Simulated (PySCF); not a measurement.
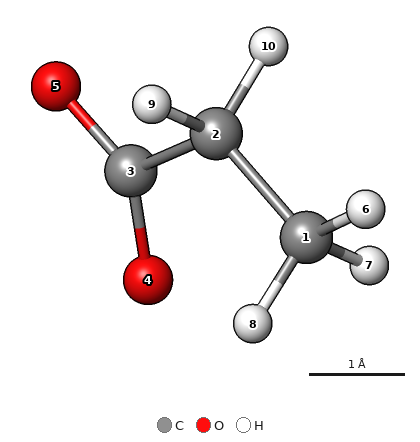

**Figure 1.** The input geometry (ball-and-stick view, seen at a tilt; atoms are numbered from 1 in the order of the input).

# C$_{3}$H$_{5}$O$_{2}$ (charge −1): spin–spin coupling calculation

System: C$_{3}$H$_{5}$O$_{2}$, charge −1, SMILES CCC(=O)[O-].
Method: PBE/pcJ-1 indirect spin-spin coupling, non-relativistic, gas phase (PySCF 2.14.0).

The geometry comes from this level: PBE0-D3(BJ)/def2-SVP. Figures and captions count atoms from 1; the log counts them from 0 in places.

**Input file**
```
{"job": {"kind": "j", "xc": "PBE", "basis": "pcJ-1"}, "charge": -1, "multiplicity": 1}
C     -1.861733    -0.621755     0.227526
C     -0.792833     0.348558     0.694826
C      0.574963     0.218348    -0.063361
O      0.621903    -0.665998    -0.942556
O      1.451824     1.019809     0.308570
H     -2.817739    -0.512529     0.774631
H     -1.506375    -1.658025     0.338301
H     -2.052058    -0.486829    -0.848571
H     -1.127365     1.396736     0.587623
H     -0.580917     0.222125     1.772551
```

The first line tells a small driver script what to run in PySCF; the rest is the geometry in Å.

**What the program printed**
```
coarse grid: 8536 points
cycle   1  E = -267.1750446101  dE =  5.537e-01  |g| = 1.219e+00  |ddm| = 2.565e+00
cycle   2  E = -264.4270940809  dE =  2.748e+00  |g| = 3.260e+00  |ddm| = 1.424e+01
cycle   3  E = -267.3644946798  dE = -2.937e+00  |g| = 6.194e-01  |ddm| = 1.410e+01
cycle   4  E = -267.4456439405  dE = -8.115e-02  |g| = 3.149e-01  |ddm| = 8.912e-01
cycle   5  E = -267.4501430293  dE = -4.499e-03  |g| = 2.869e-01  |ddm| = 4.990e-01
cycle   6  E = -267.4655356003  dE = -1.539e-02  |g| = 4.756e-02  |ddm| = 2.740e-01
cycle   7  E = -267.4659951827  dE = -4.596e-04  |g| = 1.612e-02  |ddm| = 5.906e-02
cycle   8  E = -267.4660494731  dE = -5.429e-05  |g| = 3.367e-03  |ddm| = 1.475e-02
cycle   9  E = -267.4660521562  dE = -2.683e-06  |g| = 6.551e-04  |ddm| = 5.254e-03
final grid: 82904 points
cycle  10  E = -267.5336764516  dE = -1.559e-04  |g| = 1.971e-02  |ddm| = 2.375e-02
cycle  11  E = -267.5334180989  dE =  2.584e-04  |g| = 4.169e-02  |ddm| = 5.146e-02
cycle  12  E = -267.5337420868  dE = -3.240e-04  |g| = 2.963e-03  |ddm| = 3.911e-02
cycle  13  E = -267.5337429306  dE = -8.438e-07  |g| = 2.034e-03  |ddm| = 3.621e-03
cycle  14  E = -267.5337436074  dE = -6.769e-07  |g| = 1.056e-03  |ddm| = 2.327e-03
cycle  15  E = -267.5337438208  dE = -2.134e-07  |g| = 6.418e-05  |ddm| = 8.664e-04
cycle  16  E = -267.5337438217  dE = -8.687e-10  |g| = 2.111e-05  |ddm| = 1.107e-04
```

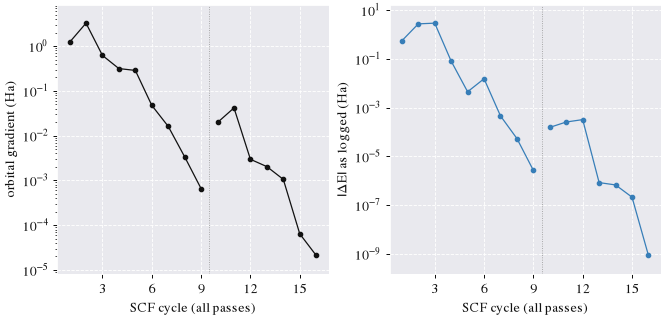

**Figure 2.** Convergence of the self-consistent field: orbital gradient and size of the energy change against the SCF cycle. The dotted line marks the change from a coarse to the final integration grid. The first 9 cycles use a coarse grid, the final grid takes over at cycle 10, and the field converges after 16 cycles in all.

```
converged SCF energy = -267.5337438217

Indirect spin-spin couplings (Hz)
  i      j    bonds     total        FC       PSO       DSO        SD
  0 C    1 C    1     32.727    32.957    -0.413     0.183         -
  0 C    2 C    2     -1.000    -0.922    -0.116     0.038         -
  0 C    3 O    3     -0.557    -0.620     0.074    -0.010         -
  0 C    4 O    3     -0.466    -0.459    -0.060     0.053         -
  0 C    5 H    1    108.957   106.732     1.602     0.624         -
  0 C    6 H    1    121.631   119.819     1.142     0.669         -
  0 C    7 H    1    121.598   119.783     1.146     0.669         -
  0 C    8 H    2     -0.820    -0.786     0.171    -0.205         -
  0 C    9 H    2     -0.908    -0.874     0.170    -0.204         -
  1 C    2 C    1     36.776    37.278    -0.816     0.313         -
  1 C    3 O    2     -8.220    -8.511     0.273     0.018         -
  1 C    4 O    2     -9.117   -10.102     0.968     0.017         -
  1 C    5 H    2     -1.598    -1.590     0.202    -0.211         -
  1 C    6 H    2     -3.722    -3.837     0.242    -0.127         -
  1 C    7 H    2     -3.668    -3.782     0.241    -0.128         -
  1 C    8 H    1    115.215   113.105     1.207     0.903         -
  1 C    9 H    1    114.931   112.811     1.217     0.903         -
  2 C    3 O    1     34.576    24.166    10.536    -0.126         -
  2 C    4 O    1     33.553    23.287    10.388    -0.122         -
  2 C    5 H    3      7.912     7.944     0.276    -0.308         -
  2 C    6 H    3      1.457     1.556    -0.203     0.104         -
  2 C    7 H    3      1.477     1.572    -0.201     0.106         -
  2 C    8 H    2     -4.315    -4.328    -0.176     0.189         -
  2 C    9 H    2     -4.351    -4.368    -0.173     0.191         -
  3 O    5 H    4     -0.200    -0.202    -0.198     0.200         -
  3 O    8 H    3      0.055    -0.092    -0.098     0.245         -
  3 O    9 H    3      0.072    -0.070    -0.099     0.241         -
  4 O    5 H    4     -0.221    -0.152    -0.270     0.201         -
  4 O    6 H    4      0.210     0.097    -0.076     0.189         -
  4 O    7 H    4      0.203     0.094    -0.079     0.187         -
  4 O    8 H    3      0.099    -0.020     0.085     0.034         -
  4 O    9 H    3      0.111    -0.008     0.082     0.037         -
  5 H    6 H    2     -9.544    -9.703     2.677    -2.518         -
  5 H    7 H    2     -9.530    -9.690     2.677    -2.517         -
  5 H    8 H    3      2.898     3.002     0.460    -0.564         -
  5 H    9 H    3      2.889     2.993     0.462    -0.566         -
  6 H    7 H    2    -13.894   -14.068     2.245    -2.071         -
  6 H    8 H    3     15.963    16.041     2.666    -2.744         -
  6 H    9 H    3      4.215     4.280     0.430    -0.495         -
  7 H    8 H    3      4.155     4.222     0.440    -0.507         -
  7 H    9 H    3     15.976    16.054     2.666    -2.744         -
  8 H    9 H    2    -14.739   -15.074     2.026    -1.691         -
```

**Key numbers**

```tsv
quantity	value
outcome	converged
total energy	−267.533744 hartree
HOMO	0.85 eV
LUMO	5.04 eV
hardware	4 threads of Arm Neoverse V1, 24 GiB of memory available, shared host
wall time	7.3 s (CPU time 15 s)
peak memory	1.5 GiB
```

**Notes**

The highest filled orbital lies above zero: either the extra electron isn't bound at this level, or the self-interaction error of the functional lifts the level.
